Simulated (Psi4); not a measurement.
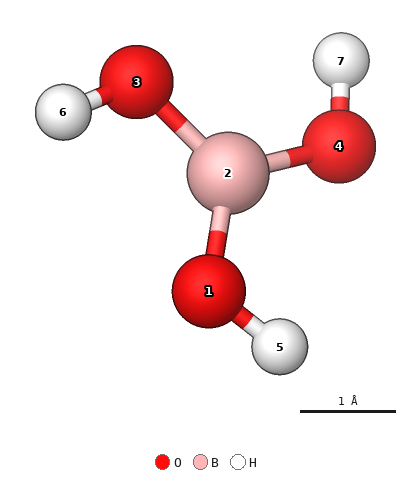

**Figure 1.** The input geometry (ball-and-stick view, seen at a tilt; atoms are numbered from 1 in the order of the input).

## Run report: BH$_{3}$O$_{3}$ (charge −1), single-point calculation

- system: BH$_{3}$O$_{3}$, charge −1, multiplicity 2
- method: wB97X-V/def2-SVPD, UKS (Psi4 1.11)

The geometry is that of the parent species in another charge or spin state. The geometry comes from this level: PBE0-D4/def2-TZVP.

### Output
```
Psi4 1.11 release

   => Loading Basis Set <=

    Name: DEF2-SVPD
    Role: ORBITAL
    Keyword: BASIS

         ---------------------------------------------------------
                                   SCF
                              UKS Reference
                        1 Threads,   2098 MiB Core
         ---------------------------------------------------------

  ==> Geometry <==

    Molecular point group: c1
    Full point group: C1

    Geometry (in Angstrom), charge = -1, multiplicity = 2:

       Center              X                  Y                   Z               Mass
    ------------   -----------------  -----------------  -----------------  -----------------
         O           -1.329945004315    -0.251649674987     0.184568366306    15.994914619570
         B            0.000004995685     0.000000325013     0.000008366306    11.009305360000
         O            0.430264995685     1.279290325013    -0.210811633694    15.994914619570
         O            0.899674995685    -1.027639674987     0.026228366306    15.994914619570
         H           -1.506595004315    -1.184609674987     0.322598366306     1.007825032230
         H           -0.292705004315     1.910130325013    -0.207251633694     1.007825032230
         H            1.799324995685    -0.725539674987    -0.115201633694     1.007825032230

  Running in c1 symmetry.

  Rotational constants: A =      0.33392  B =      0.33392  C =      0.16696 [cm^-1]
  Rotational constants: A =  10010.81168  B =  10010.73689  C =   5005.38714 [MHz]
  Nuclear repulsion =  116.439590226249052

  Charge       = -1
  Multiplicity = 2
  Electrons    = 33
  Nalpha       = 17
  Nbeta        = 16

  ==> Algorithm <==

  SCF Algorithm Type is PK.
  DIIS enabled.
  MOM disabled.
  Fractional occupation disabled.
  Guess Type is SAD.
  Energy threshold   = 1.00e-09
  Density threshold  = 1.00e-08
  Integral threshold = 1.00e-12

  ==> Primary Basis <==

  Basis Set: DEF2-SVPD
    Blend: DEF2-SVPD
    Number of shells: 47
    Number of basis functions: 113
    Number of Cartesian functions: 121
    Spherical Harmonics?: true
    Max angular momentum: 2

  ==> DFT Potential <==

   => LibXC <=

    Version 7.1.2

   => Composite Functional: WB97X-V <=

    wB97X-V Hyb-GGA Exchange-Correlation Functional

    Deriv               =              1
    GGA                 =           TRUE
    Meta                =          FALSE

    Exchange Hybrid     =           TRUE
    MP2 Hybrid          =          FALSE

   => Exchange-Correlation Functionals <=

    1.0000   wB97X-V range-separated functional

   => Exact (HF) Exchange <=

    0.8330            HF,LR [omega = 0.3000]
    0.1670               HF

   => LibXC Density Thresholds  <==

    XC_HYB_GGA_XC_WB97X_V:  1.00E-14

   => VV10 Non-Local Parameters <=

    VV10 B              =     6.0000E+00
    VV10 C              =     1.0000E-02

   => Molecular Quadrature <=

    Radial Scheme          =       TREUTLER
    Pruning Scheme         =           NONE
    Nuclear Scheme         =       TREUTLER

    Blocking Scheme        =         OCTREE
    BS radius alpha        =              1
    Pruning alpha          =              1
    Radial Points          =             99
    Spherical Points       =            590
    Total Points           =         392883
    Total Blocks           =           2845
    Max Points             =            256
    Max Functions          =            112
    Weights Tolerance      =       1.00E-15

  ==> Integral Setup <==

  Using in-core PK algorithm.
   Calculation information:
      Number of atoms:                   7
      Number of AO shells:              47
      Number of primitives:             77
      Number of atomic orbitals:       121
      Number of basis functions:       113

      Integral cutoff                 1.00e-12
      Number of threads:                 1

  Performing in-core PK
  Using 62239383 doubles for integral storage.
  We computed 630634 shell quartets total.
  Whereas there are 636756 unique shell quartets.

  Computing range-separated integrals for PK
  We computed 630634 wK shell quartets total.
  Whereas there are 636756 wK unique shell quartets.

  ==> DiskJK: Disk-Based J/K Matrices <==

    J tasked:                  Yes
    K tasked:                  Yes
    wK tasked:                 Yes
    Omega:               3.000E-01
    Memory [MiB]:             1243
    Schwarz Cutoff:          1E-12

  Cached 25.0% of DFT collocation blocks in 0.288 [GiB].

  Minimum eigenvalue in the overlap matrix is 2.6931708199E-04.
  Reciprocal condition number of the overlap matrix is 3.0562708655E-05.
    Using symmetric orthogonalization.

  ==> Pre-Iterations <==

  SCF Guess: Superposition of Atomic Densities via on-the-fly atomic UHF (no occupation information).

   -------------------------
    Irrep   Nso     Nmo
   -------------------------
     A        113     113
   -------------------------
    Total     113     113
   -------------------------

  ==> Iterations <==

                        Total Energy        Delta E     RMS |[F,P]|

   @UKS iter SAD:  -251.39326361607874   -2.51393e+02   0.00000e+00
   @UKS iter   1:  -251.63218946633529   -2.38926e-01   8.95077e-03 DIIS/ADIIS
   @UKS iter   2:  -251.50960559542057    1.22584e-01   1.15063e-02 DIIS/ADIIS
   @UKS iter   3:  -252.18968567793996   -6.80080e-01   1.14462e-03 DIIS/ADIIS
   @UKS iter   4:  -252.20137558385875   -1.16899e-02   4.07518e-04 DIIS/ADIIS
   @UKS iter   5:  -252.20262983274509   -1.25425e-03   7.98789e-05 DIIS
   @UKS iter   6:  -252.20281147708550   -1.81644e-04   2.52871e-05 DIIS
   @UKS iter   7:  -252.20283903413400   -2.75570e-05   7.25993e-06 DIIS
   @UKS iter   8:  -252.20284097522585   -1.94109e-06   1.22823e-06 DIIS
   @UKS iter   9:  -252.20284103082219   -5.55963e-08   3.86866e-07 DIIS
   @UKS iter  10:  -252.20284103413374   -3.31156e-09   2.52296e-07 DIIS
   @UKS iter  11:  -252.20284103484022   -7.06478e-10   4.80259e-08 DIIS
   @UKS iter  12:  -252.20284103492645   -8.62315e-11   8.90410e-09 DIIS
  Energy and wave function converged.

  ==> Post-Iterations <==

   Electrons on quadrature grid:
      Nalpha   =   17.0000001215 ; deviation = 1.215e-07
      Nbeta    =   16.0000001266 ; deviation = 1.266e-07
      Ntotal   =   33.0000002482 ; deviation = 2.482e-07

   @Spin Contamination Metric:   3.367835852E-04
   @S^2 Expected:                7.500000000E-01
   @S^2 Observed:                7.503367836E-01
   @S   Expected:                5.000000000E-01
   @S   Observed:                5.000000000E-01

    Orbital Energies [Eh]
    ---------------------

    Alpha Occupied:

       1A    -19.078649     2A    -19.078647     3A    -19.078586
       4A     -6.760275     5A     -1.017447     6A     -0.970474
       7A     -0.970471     8A     -0.535111     9A     -0.504026
      10A     -0.504021    11A     -0.374672    12A     -0.340200
      13A     -0.340197    14A     -0.325241    15A     -0.280312
      16A     -0.280311    17A      0.043949

    Alpha Virtual:

      18A      0.207878    19A      0.207881    20A      0.251710
      21A      0.279069    22A      0.279071    23A      0.286251
      24A      0.315076    25A      0.329042    26A      0.329044
      27A      0.345284    28A      0.362367    29A      0.367833
      30A      0.392566    31A      0.392570    32A      0.420800
      33A      0.420804    34A      0.450404    35A      0.450405
      36A      0.533525    37A      0.555712    38A      0.555715
      39A      0.572437    40A      0.583338    41A      0.589683
      42A      0.589689    43A      0.602645    44A      0.602653
      45A      0.628920    46A      0.634032    47A      0.653876
      48A      0.653893    49A      0.657397    50A      0.729868
      51A      0.729871    52A      0.755075    53A      0.755076
      54A      0.795920    55A      0.795924    56A      0.825129
      57A      0.855257    58A      0.861683    59A      0.861705
      60A      0.873680    61A      0.932248    62A      0.932254
      63A      0.945178    64A      0.945187    65A      0.993299
      66A      1.041676    67A      1.154814    68A      1.167668
      69A      1.167674    70A      1.288688    71A      1.411505
      72A      1.411513    73A      1.456780    74A      1.456783
      75A      1.629432    76A      1.667170    77A      1.717009
      78A      1.717019    79A      1.756206    80A      1.756208
      81A      1.794222    82A      1.831214    83A      1.831221
      84A      1.977844    85A      2.058213    86A      2.058231
      87A      2.097163    88A      2.101982    89A      2.101983
      90A      2.110245    91A      2.219795    92A      2.219810
      93A      2.360035    94A      2.396018    95A      2.396021
      96A      2.629049    97A      2.631917    98A      2.631935
      99A      3.114295   100A      3.187807   101A      3.211578
     102A      3.211581   103A      3.268591   104A      3.376582
     105A      3.376593   106A      3.441619   107A      3.441627
     108A      3.757637   109A      3.757652   110A      3.786792
     111A      4.177032   112A      4.214631   113A      4.214645

    Beta Occupied:

       1A    -19.078023     2A    -19.078020     3A    -19.077960
       4A     -6.760221     5A     -1.016155     6A     -0.968963
       7A     -0.968959     8A     -0.533873     9A     -0.503219
      10A     -0.503214    11A     -0.373298    12A     -0.339417
      13A     -0.339414    14A     -0.325021    15A     -0.279873
      16A     -0.279872

    Beta Virtual:

      17A      0.187854    18A      0.239940    19A      0.239941
      20A      0.281687    21A      0.296070    22A      0.296071
      23A      0.305504    24A      0.329958    25A      0.342795
      26A      0.342797    27A      0.346022    28A      0.370151
      29A      0.382156    30A      0.402144    31A      0.402148
      32A      0.423369    33A      0.423372    34A      0.456596
      35A      0.456597    36A      0.537399    37A      0.557275
      38A      0.557278    39A      0.578667    40A      0.588198
      41A      0.594019    42A      0.594027    43A      0.606032
      44A      0.606040    45A      0.630246    46A      0.637630
      47A      0.658621    48A      0.658639    49A      0.662089
      50A      0.734793    51A      0.734796    52A      0.755895
      53A      0.755896    54A      0.798913    55A      0.798917
      56A      0.827336    57A      0.857475    58A      0.862903
      59A      0.862925    60A      0.873408    61A      0.933264
      62A      0.933271    63A      0.947864    64A      0.947873
      65A      0.992724    66A      1.043175    67A      1.154645
      68A      1.168257    69A      1.168264    70A      1.288908
      71A      1.411644    72A      1.411651    73A      1.457673
      74A      1.457676    75A      1.629139    76A      1.667616
      77A      1.716370    78A      1.716380    79A      1.756447
      80A      1.756448    81A      1.795169    82A      1.831191
      83A      1.831199    84A      1.977654    85A      2.058725
      86A      2.058743    87A      2.097334    88A      2.102564
      89A      2.102565    90A      2.110576    91A      2.220050
      92A      2.220066    93A      2.360625    94A      2.396567
      95A      2.396570    96A      2.631350    97A      2.633787
      98A      2.633805    99A      3.114931   100A      3.188718
     101A      3.212325   102A      3.212327   103A      3.269469
     104A      3.377412   105A      3.377423   106A      3.442255
     107A      3.442263   108A      3.758455   109A      3.758470
     110A      3.787192   111A      4.178138   112A      4.215557
     113A      4.215571

    Final Occupation by Irrep:
              A
    DOCC [    16 ]
    SOCC [     1 ]
    NA   [    17 ]
    NB   [    16 ]

  @UKS Final Energy:  -252.20284103492645

   => Energetics <=

    Nuclear Repulsion Energy =            116.4395902262490523
    One-Electron Energy =                -581.8473239247380207
    Two-Electron Energy =                 234.9547954901712501
    DFT Exchange-Correlation Energy =     -21.8820019066280089
    Empirical Dispersion Energy =           0.0000000000000000
    VV10 Nonlocal Energy =                  0.1320990800192765
    Total Energy =                       -252.2028410349264504

  UHF NO Occupations:
  HONO-2 :   15  A 1.9999512
  HONO-1 :   16  A 1.9999500
  HONO-0 :   17  A 1.0000000
  LUNO+0 :   18  A 0.0000500
  LUNO+1 :   19  A 0.0000488
  LUNO+2 :   20  A 0.0000488
  LUNO+3 :   21  A 0.0000056

Computation Completed

Properties will be evaluated at   0.000000,   0.000000,   0.000000 [a0]

Properties computed using the SCF density matrix

 Multipole Moments:

 ------------------------------------------------------------------------------------
     Multipole            Electronic (a.u.)      Nuclear  (a.u.)        Total (a.u.)
 ------------------------------------------------------------------------------------

 L = 1.  Multiply by 2.5417464519 to convert [e a0] to [Debye]
 Dipole X            :          0.0001327            0.0000186            0.0001514
 Dipole Y            :          0.0001973           -0.0000181            0.0001792
 Dipole Z            :         -0.0002112            0.0001280           -0.0000833
 Magnitude           :                                                    0.0002489

 ------------------------------------------------------------------------------------

	total time  =        182 seconds =       3.03 minutes

  Variable Map:
  ----------------------------------------------------------------------------
  "CURRENT ENERGY"              =>    -252.202841034926
  "CURRENT REFERENCE ENERGY"    =>    -252.202841034926
  "DD SOLVATION ENERGY"         =>       0.000000000000
  "DFT FUNCTIONAL TOTAL ENERGY" =>    -252.202841034926
  "DFT TOTAL ENERGY"            =>    -252.202841034926
  "DFT VV10 ENERGY"             =>       0.132099080019
  "DFT XC ENERGY"               =>     -21.882001906628
  "GRID ELECTRONS ALPHA"        =>      17.000000121541
  "GRID ELECTRONS BETA"         =>      16.000000126614
  "GRID ELECTRONS TOTAL"        =>      33.000000248155
  "NUCLEAR REPULSION ENERGY"    =>     116.439590226249
  "ONE-ELECTRON ENERGY"         =>    -581.847323924738
  "PCM POLARIZATION ENERGY"     =>       0.000000000000
  "PE ENERGY"                   =>       0.000000000000
  "SCF ITERATION ENERGY"        =>    -252.202841034926
  "SCF ITERATIONS"              =>      12.000000000000
  "SCF TOTAL ENERGY"            =>    -252.202841034926
  "TWO-ELECTRON ENERGY"         =>     234.954795490171
  "XC GRID RADIAL POINTS"       =>      99.000000000000
  "XC GRID SPHERICAL POINTS"    =>     590.000000000000
  "XC GRID TOTAL POINTS"        =>  392883.000000000000

  Array Variable Map:
  ----------------------------------------------------------------------------
  "CURRENT DIPOLE"              =>       0.000151352078 ... -0.000083262250 1 by 3
  "SCF DIPOLE"                  =>       0.000151352078 ... -0.000083262250 1 by 3
  "SCF TOTAL ENERGIES"          =>    -251.393263616079 ... -252.202841034926 1 by 13

    Psi4 run time: 0:03:01.39
```

This output came from the following input.

### Input file (input.in)
```
memory 2200 MB

molecule m {
  -1 2
  O     -1.329950    -0.251650     0.184550
  B      0.000000     0.000000    -0.000010
  O      0.430260     1.279290    -0.210830
  O      0.899670    -1.027640     0.026210
  H     -1.506600    -1.184610     0.322580
  H     -0.292710     1.910130    -0.207270
  H      1.799320    -0.725540    -0.115220
  symmetry c1
}

set basis def2-SVPD
set reference uks
set puream true
set e_convergence 1e-09
set d_convergence 1e-08
set scf_type pk
set dft_radial_points 99
set dft_spherical_points 590
set maxiter 100

result, w = energy("wb97x-v", return_wfn=True)
print_variables()
```

Launched with:
```bash
psi4 input.in input.out -n 1
```

### Key numbers

```json
{"quantity": "outcome", "value": "converged"}
{"quantity": "total energy", "value": "−252.202841 hartree"}
{"quantity": "basis functions", "value": "113"}
{"quantity": "⟨S²⟩", "value": "0.750"}
{"quantity": "hardware", "value": "1 thread of AMD EPYC (Zen 3), 192 GiB of memory available, shared host"}
{"quantity": "wall time", "value": "3.1 min"}
{"quantity": "peak memory", "value": "0.99 GiB"}
```

### Notes

Further notes kept with the run: unbound anion.
